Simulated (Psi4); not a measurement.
Single-point calculation of C2H6Zn

System: C2H6Zn, SMILES [CH3][Zn][CH3].
Method: B2PLYP/pcseg-3, RKS (Psi4 1.11).

The geometry comes from this level: PBE0-D4/def2-TZVP.

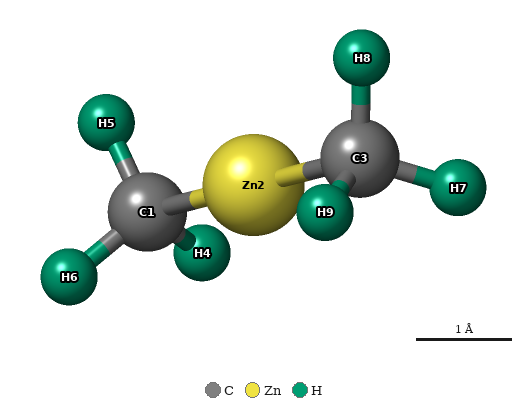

Figure 1. The structure as given in the input (ball-and-stick view, seen at a tilt; atoms are numbered from 1 in the order of the input). Sticks mark near contacts. Bond lengths as drawn: C–H 1.09 Å and C–Zn 1.94 Å.

**Input (job.dat)**
```
memory 1600 mb

molecule {
  C     -0.934300     1.300600    -1.087000
  Zn     0.010100    -0.005000    -0.002000
  C      0.954000    -1.310800     1.083200
  H     -1.806900     0.853700    -1.571000
  H     -0.287700     1.703200    -1.871400
  H     -1.283400     2.139700    -0.479300
  H      0.467300    -2.288700     1.035600
  H      1.985500    -1.434900     0.742600
  H      0.983900    -1.004000     2.132200
  symmetry c1
}

set basis pcseg-3
set puream true
set scf_type df
set dft_radial_points 99
set dft_spherical_points 590
set num_frozen_docc 7

energy("b2plyp")
```

Run as:
```bash
psi4 job.dat job.out -n 1
```

**Output**
```
Psi4 1.11 release

   => Loading Basis Set <=

    Name: PCSEG-3
    Role: ORBITAL
    Keyword: BASIS

         ---------------------------------------------------------
                                   SCF
                              RKS Reference
                        1 Threads,   1525 MiB Core
         ---------------------------------------------------------

  ==> Geometry <==

    Molecular point group: c1
    Full point group: C1

    Geometry (in Angstrom), charge = 0, multiplicity = 1:

       Center              X                  Y                   Z               Mass
    ------------   -----------------  -----------------  -----------------  -----------------
         C           -0.944315777860     1.305636262681    -1.085033045400    12.000000000000
         ZN           0.000084222140     0.000036262681    -0.000033045400    63.929142010000
         C            0.943984222140    -1.305763737319     1.085166954600    12.000000000000
         H           -1.816915777860     0.858736262681    -1.569033045400     1.007825032230
         H           -0.297715777860     1.708236262681    -1.869433045400     1.007825032230
         H           -1.293415777860     2.144736262681    -0.477333045400     1.007825032230
         H            0.457284222140    -2.283663737319     1.037566954600     1.007825032230
         H            1.975484222140    -1.429863737319     0.744566954600     1.007825032230
         H            0.973884222140    -0.998963737319     2.134166954600     1.007825032230

  Running in c1 symmetry.

  Rotational constants: A =      2.68073  B =      0.13301  C =      0.13301 [cm^-1]
  Rotational constants: A =  80366.13441  B =   3987.65379  C =   3987.64932 [MHz]
  Nuclear repulsion =  164.854528603375968

  Charge       = 0
  Multiplicity = 1
  Electrons    = 48
  Nalpha       = 24
  Nbeta        = 24

  ==> Algorithm <==

  SCF Algorithm Type is DF.
  DIIS enabled.
  MOM disabled.
  Fractional occupation disabled.
  Guess Type is SAD.
  Energy threshold   = 1.00e-06
  Density threshold  = 1.00e-06
  Integral threshold = 1.00e-12

  ==> Primary Basis <==

  Basis Set: PCSEG-3
    Blend: PCSEG-3
    Number of shells: 120
    Number of basis functions: 410
    Number of Cartesian functions: 507
    Spherical Harmonics?: true
    Max angular momentum: 5

  ==> DFT Potential <==

   => LibXC <=

    Version 7.1.2

   => Composite Functional: B2PLYP <=

    B2PLYP Double Hybrid Exchange-Correlation Functional

    Deriv               =              1
    GGA                 =           TRUE
    Meta                =          FALSE

    Exchange Hybrid     =           TRUE
    MP2 Hybrid          =           TRUE

   => Exchange Functionals <=

    0.4700     XC_GGA_X_B88

   => Exact (HF) Exchange <=

    0.5300               HF

   => Correlation Functionals <=

    0.7300     XC_GGA_C_LYP

   => MP2 Correlation <=

    0.2700       MP2

   => LibXC Density Thresholds  <==

    XC_GGA_C_LYP:  1.00E-14
    XC_GGA_X_B88:  1.00E-15

   => Molecular Quadrature <=

    Radial Scheme          =       TREUTLER
    Pruning Scheme         =           NONE
    Nuclear Scheme         =       TREUTLER

    Blocking Scheme        =         OCTREE
    BS radius alpha        =              1
    Pruning alpha          =              1
    Radial Points          =             99
    Spherical Points       =            590
    Total Points           =         501347
    Total Blocks           =           3576
    Max Points             =            256
    Max Functions          =            340
    Weights Tolerance      =       1.00E-15

   => Loading Basis Set <=

    Name: (PCSEG-3 AUX)
    Role: JKFIT
    Keyword: DF_BASIS_SCF

  ==> Integral Setup <==

  DFHelper Memory: AOs need 0.603 GiB; user supplied 0.603 GiB.
  SCF_SUBTYPE=INCORE selected. In-core MEM_DF algorithm will be used.
  Using in-core AOs.

  ==> MemDFJK: Density-Fitted J/K Matrices <==

    J tasked:                   Yes
    K tasked:                   Yes
    wK tasked:                   No
    Memory [MiB]:               617
    Algorithm:                 Core
    Schwarz Cutoff:           1E-12
    Mask sparsity (%):      15.7026
    Fitting Condition:        1E-10

   => Auxiliary Basis Set <=

  Basis Set: (PCSEG-3 AUX)
    Blend: DEF2-UNIVERSAL-JKFIT
    Number of shells: 144
    Number of basis functions: 522
    Number of Cartesian functions: 675
    Spherical Harmonics?: true
    Max angular momentum: 6

  Cached 14.3% of DFT collocation blocks in 0.472 [GiB].

  Minimum eigenvalue in the overlap matrix is 7.7259480265E-05.
  Reciprocal condition number of the overlap matrix is 7.7254366151E-06.
    Using symmetric orthogonalization.

  ==> Pre-Iterations <==

  SCF Guess: Superposition of Atomic Densities via on-the-fly atomic UHF (no occupation information).

   -------------------------
    Irrep   Nso     Nmo
   -------------------------
     A        410     410
   -------------------------
    Total     410     410
   -------------------------

  ==> Iterations <==

                           Total Energy        Delta E     RMS |[F,P]|

   @DF-RKS iter SAD: -1854.81426950356627   -1.85481e+03   0.00000e+00
   @DF-RKS iter   1: -1856.32473649840767   -1.51047e+00   9.34687e-03 ADIIS/DIIS
   @DF-RKS iter   2: -1806.91905341327697    4.94057e+01   2.17174e-02 ADIIS/DIIS
   @DF-RKS iter   3: -1857.33200439551774   -5.04130e+01   5.00790e-03 ADIIS/DIIS
   @DF-RKS iter   4: -1858.42686229762580   -1.09486e+00   2.23086e-03 ADIIS/DIIS
   @DF-RKS iter   5: -1858.61487425699625   -1.88012e-01   5.79938e-04 ADIIS/DIIS
   @DF-RKS iter   6: -1858.64112281540974   -2.62486e-02   1.43412e-04 ADIIS/DIIS
   @DF-RKS iter   7: -1858.64184445114893   -7.21636e-04   6.33755e-06 DIIS
   @DF-RKS iter   8: -1858.64185320783258   -8.75668e-06   1.10061e-06 DIIS
   @DF-RKS iter   9: -1858.64185346572299   -2.57890e-07   3.00555e-07 DIIS
  Energy and wave function converged.

  ==> Post-Iterations <==

   Electrons on quadrature grid:
      Ntotal   =   48.0000000036 ; deviation = 3.631e-09

    Orbital Energies [Eh]
    ---------------------

    Doubly Occupied:

       1A   -349.715176     2A    -43.061747     3A    -37.866085
       4A    -37.866085     5A    -37.862702     6A    -10.575741
       7A    -10.575733     8A     -5.155921     9A     -3.470398
      10A     -3.470398    11A     -3.464569    12A     -0.771780
      13A     -0.758955    14A     -0.613039    15A     -0.613039
      16A     -0.611836    17A     -0.611835    18A     -0.601643
      19A     -0.443966    20A     -0.443952    21A     -0.434238
      22A     -0.434224    23A     -0.361652    24A     -0.297203

    Virtual:

      25A      0.021236    26A      0.043507    27A      0.043511
      28A      0.057477    29A      0.083699    30A      0.083705
      31A      0.092914    32A      0.092920    33A      0.108145
      34A      0.144532    35A      0.149794    36A      0.149814
      37A      0.161960    38A      0.191072    39A      0.191076
      40A      0.197890    41A      0.265910    42A      0.265916
      43A      0.277425    44A      0.277432    45A      0.321721
      46A      0.326276    47A      0.341462    48A      0.341489
      49A      0.365735    50A      0.365741    51A      0.369433
      52A      0.414567    53A      0.434775    54A      0.434781
      55A      0.483254    56A      0.486208    57A      0.486710
      58A      0.486719    59A      0.540673    60A      0.540708
      61A      0.567367    62A      0.569423    63A      0.594835
      64A      0.598723    65A      0.609046    66A      0.609053
      67A      0.609451    68A      0.609460    69A      0.652989
      70A      0.653038    71A      0.716254    72A      0.727822
      73A      0.727868    74A      0.729823    75A      0.779307
      76A      0.786669    77A      0.786676    78A      0.827863
      79A      0.827917    80A      0.832546    81A      0.835307
      82A      0.835312    83A      0.877243    84A      0.877284
      85A      0.882902    86A      0.889166    87A      0.966203
      88A      0.966240    89A      1.087897    90A      1.117486
      91A      1.123663    92A      1.123669    93A      1.147109
      94A      1.152442    95A      1.152451    96A      1.244042
      97A      1.244054    98A      1.259704    99A      1.347795
     100A      1.347817   101A      1.394942   102A      1.394945
     103A      1.453144   104A      1.506878   105A      1.506899
     106A      1.581531   107A      1.581545   108A      1.607799
     109A      1.610490   110A      1.655809   111A      1.655892
     112A      1.680791   113A      1.718862   114A      1.735908
     115A      1.736127   116A      1.793764   117A      1.812028
     118A      1.812040   119A      1.850205   120A      1.850230
     121A      1.877226   122A      1.888833   123A      1.888866
     124A      1.976744   125A      1.998596   126A      1.998603
     127A      2.061086   128A      2.098546   129A      2.098564
     130A      2.110918   131A      2.110932   132A      2.147206
     133A      2.153355   134A      2.192551   135A      2.192689
     136A      2.237144   137A      2.237185   138A      2.247836
     139A      2.267454   140A      2.276467   141A      2.311461
     142A      2.311487   143A      2.330566   144A      2.330584
     145A      2.359797   146A      2.424055   147A      2.477232
     148A      2.477268   149A      2.512453   150A      2.514922
     151A      2.518824   152A      2.518875   153A      2.593248
     154A      2.652105   155A      2.652142   156A      2.659093
     157A      2.659177   158A      2.668061   159A      2.798296
     160A      2.798304   161A      2.826014   162A      2.826100
     163A      2.883486   164A      2.884849   165A      2.938904
     166A      3.078817   167A      3.078987   168A      3.111516
     169A      3.133798   170A      3.133811   171A      3.170586
     172A      3.191090   173A      3.254180   174A      3.254198
     175A      3.293378   176A      3.370700   177A      3.370729
     178A      3.688843   179A      3.698361   180A      3.702596
     181A      3.721171   182A      3.721254   183A      3.726065
     184A      3.734460   185A      3.734528   186A      3.763336
     187A      3.763408   188A      3.781157   189A      3.781219
     190A      3.911173   191A      4.037756   192A      4.037792
     193A      4.070238   194A      4.070256   195A      4.105314
     196A      4.105321   197A      4.147639   198A      4.321630
     199A      4.343107   200A      4.343137   201A      4.439043
     202A      4.746460   203A      4.746470   204A      5.033771
     205A      5.033847   206A      5.044174   207A      5.044254
     208A      5.114904   209A      5.115630   210A      5.158508
     211A      5.207924   212A      5.208011   213A      5.248261
     214A      5.248270   215A      5.273212   216A      5.315293
     217A      5.319919   218A      5.382225   219A      5.382274
     220A      5.397865   221A      5.397896   222A      5.452718
     223A      5.489644   224A      5.670955   225A      5.671024
     226A      5.687080   227A      5.687134   228A      6.032846
     229A      6.032846   230A      6.041071   231A      6.049500
     232A      6.095840   233A      6.095879   234A      6.145181
     235A      6.145253   236A      6.175839   237A      6.313756
     238A      6.313873   239A      6.397594   240A      6.437325
     241A      6.437337   242A      6.631174   243A      6.635796
     244A      6.742863   245A      6.742907   246A      6.777977
     247A      6.777999   248A      6.875422   249A      6.875492
     250A      6.954681   251A      6.954716   252A      7.063905
     253A      7.206990   254A      7.421248   255A      7.421273
     256A      7.445748   257A      7.445793   258A      7.475076
     259A      7.534372   260A      7.534430   261A      7.569283
     262A      7.569427   263A      7.569864   264A      7.632954
     265A      7.655936   266A      7.690651   267A      7.701759
     268A      7.778639   269A      7.795741   270A      7.888311
     271A      7.888354   272A      7.889637   273A      7.889690
     274A      7.969041   275A      8.033308   276A      8.053653
     277A      8.053730   278A      8.080989   279A      8.081043
     280A      8.111853   281A      8.111884   282A      8.155701
     283A      8.155742   284A      8.183379   285A      8.185178
     286A      8.236822   287A      8.236872   288A      8.408581
     289A      8.408624   290A      8.414063   291A      8.470850
     292A      8.716482   293A      8.716568   294A      8.727671
     295A      8.727759   296A      8.780283   297A      9.010788
     298A      9.060665   299A      9.201301   300A      9.204892
     301A      9.204944   302A      9.232284   303A      9.232334
     304A      9.348810   305A      9.348822   306A      9.350113
     307A      9.350135   308A      9.406303   309A      9.406463
     310A      9.494288   311A      9.494290   312A      9.498054
     313A      9.498057   314A      9.558065   315A      9.558727
     316A      9.664674   317A      9.679300   318A      9.791278
     319A      9.791326   320A      9.793644   321A      9.793697
     322A      9.965876   323A      9.969036   324A     10.167931
     325A     10.168144   326A     10.486239   327A     10.486365
     328A     10.494273   329A     10.494399   330A     10.525795
     331A     10.555693   332A     10.845646   333A     10.845737
     334A     10.847045   335A     10.847126   336A     10.981694
     337A     11.016049   338A     11.099283   339A     11.099347
     340A     11.117499   341A     11.117562   342A     11.672036
     343A     11.672141   344A     11.696589   345A     11.696690
     346A     11.757135   347A     11.815412   348A     12.469271
     349A     12.469321   350A     12.473998   351A     12.474053
     352A     12.906007   353A     12.906543   354A     17.061303
     355A     17.061337   356A     17.102712   357A     17.110292
     358A     17.110292   359A     17.112929   360A     17.112998
     361A     17.115725   362A     17.115728   363A     17.119525
     364A     17.119697   365A     17.130140   366A     17.130174
     367A     17.181786   368A     17.181798   369A     17.358099
     370A     17.460280   371A     17.515068   372A     17.515090
     373A     17.531670   374A     17.531688   375A     19.590502
     376A     19.590568   377A     19.630440   378A     19.638056
     379A     19.661299   380A     19.661354   381A     19.712817
     382A     19.712845   383A     19.732301   384A     19.732354
     385A     19.767662   386A     19.768178   387A     20.264401
     388A     20.280981   389A     20.863645   390A     20.863695
     391A     20.874093   392A     20.874156   393A     25.311199
     394A     25.311204   395A     25.317884   396A     25.317981
     397A     25.342081   398A     25.342082   399A     25.404485
     400A     25.404487   401A     25.454773   402A     25.824191
     403A     26.358783   404A     26.542350   405A     26.550730
     406A     26.624147   407A     26.624189   408A     26.752142
     409A     26.752149   410A     27.125826

    Final Occupation by Irrep:
              A
    DOCC [    24 ]
    NA   [    24 ]
    NB   [    24 ]

  @DF-RKS Final Energy: -1858.64185346572299

   => Energetics <=

    Nuclear Repulsion Energy =            164.8545286033759680
    One-Electron Energy =               -2918.3970846217425787
    Two-Electron Energy =                 935.0611870367540632
    DFT Exchange-Correlation Energy =     -40.1604844841104693
    Empirical Dispersion Energy =           0.0000000000000000
    VV10 Nonlocal Energy =                  0.0000000000000000
    Total Energy =                      -1858.6418534657229884

Computation Completed

Properties will be evaluated at   0.000000,   0.000000,   0.000000 [a0]

Properties computed using the SCF density matrix

 Multipole Moments:

 ------------------------------------------------------------------------------------
     Multipole            Electronic (a.u.)      Nuclear  (a.u.)        Total (a.u.)
 ------------------------------------------------------------------------------------

 L = 1.  Multiply by 2.5417464519 to convert [e a0] to [Debye]
 Dipole X            :          0.0018478           -0.0016201            0.0002277
 Dipole Y            :          0.0009767           -0.0008681            0.0001086
 Dipole Z            :         -0.0006893            0.0005930           -0.0000963
 Magnitude           :                                                    0.0002700

 ------------------------------------------------------------------------------------

	total time  =        151 seconds =       2.52 minutes

   => Loading Basis Set <=

    Name: (PCSEG-3 AUX)
    Role: RIFIT
    Keyword: DF_BASIS_MP2

	 --------------------------------------------------------
	                          DF-MP2
	      2nd-Order Density-Fitted Moller-Plesset Theory
	              RMP2 Wavefunction,   1 Threads

	 --------------------------------------------------------

   => Auxiliary Basis Set <=

  Basis Set: (PCSEG-3 AUX)
    Blend: DEF2-QZVPP-RI
    Number of shells: 224
    Number of basis functions: 934
    Number of Cartesian functions: 1284
    Spherical Harmonics?: true
    Max angular momentum: 6

	 --------------------------------------------------------
	                 NBF =   410, NAUX =   934
	 --------------------------------------------------------
	   CLASS    FOCC     OCC    AOCC    AVIR     VIR    FVIR
	   PAIRS       7      24      17     386     386       0
	 --------------------------------------------------------

	-----------------------------------------------------------
	 ==================> DF-MP2 Energies <====================
	-----------------------------------------------------------
	 Reference Energy          =   -1858.6418534657229884 [Eh]
	 Singles Energy            =      -0.0000000000000000 [Eh]
	 Same-Spin Energy          =      -0.4467024480645547 [Eh]
	 Opposite-Spin Energy      =      -1.0606887375963334 [Eh]
	 Correlation Energy        =      -1.5073911856608881 [Eh]
	 Total Energy              =   -1860.1492446513839241 [Eh]
	-----------------------------------------------------------
	 ================> DF-SCS-MP2 Energies <==================
	-----------------------------------------------------------
	 SCS Same-Spin Scale       =       0.3333333333333333 [-]
	 SCS Opposite-Spin Scale   =       1.2000000000000000 [-]
	 SCS Same-Spin Energy      =      -0.1489008160215182 [Eh]
	 SCS Opposite-Spin Energy  =      -1.2728264851156001 [Eh]
	 SCS Correlation Energy    =      -1.4217273011371183 [Eh]
	 SCS Total Energy          =   -1860.0635807668600137 [Eh]
	-----------------------------------------------------------

    B2PLYP Energy Summary
    ---------------------
    DFT Reference Energy                  = -1858.6418534657229884
    Scaled MP2 Correlation                =    -0.4069956201284398
    @Final double-hybrid DFT total energy = -1859.0488490858513160

	total time  =          7 seconds =       0.12 minutes

    Psi4 run time: 0:02:39.66
```

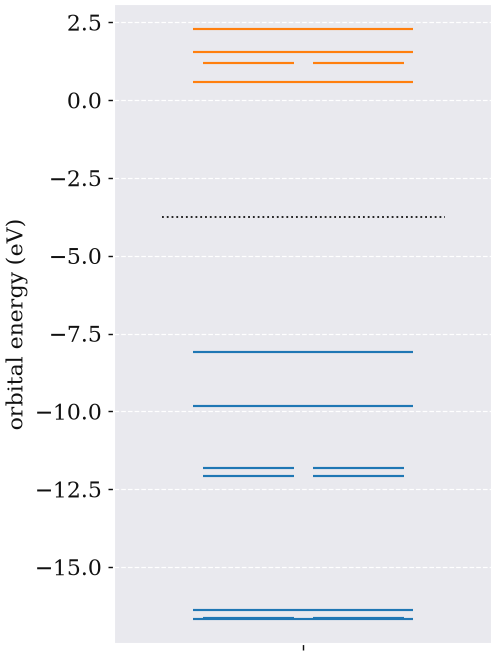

Figure 2. Orbital energies near the frontier; the dotted line parts filled from empty levels, and levels within 0.02 eV of each other stand side by side. Highest filled −8.09 eV, lowest empty 0.58 eV, 8.67 eV apart.

**Results in brief**

| quantity | value |
| --- | --- |
| outcome | converged |
| total energy | −1859.048849 hartree |
| SCF energy | −1858.641853 hartree |
| basis functions | 410 |
| HOMO | −8.09 eV |
| LUMO | 0.58 eV |
| hardware | 1 thread of Intel Xeon @ 2.50GHz (Skylake/Cascade Lake), 176 GiB of memory available, shared host |
| wall time | 2.7 min |
| peak memory | 2 GiB |
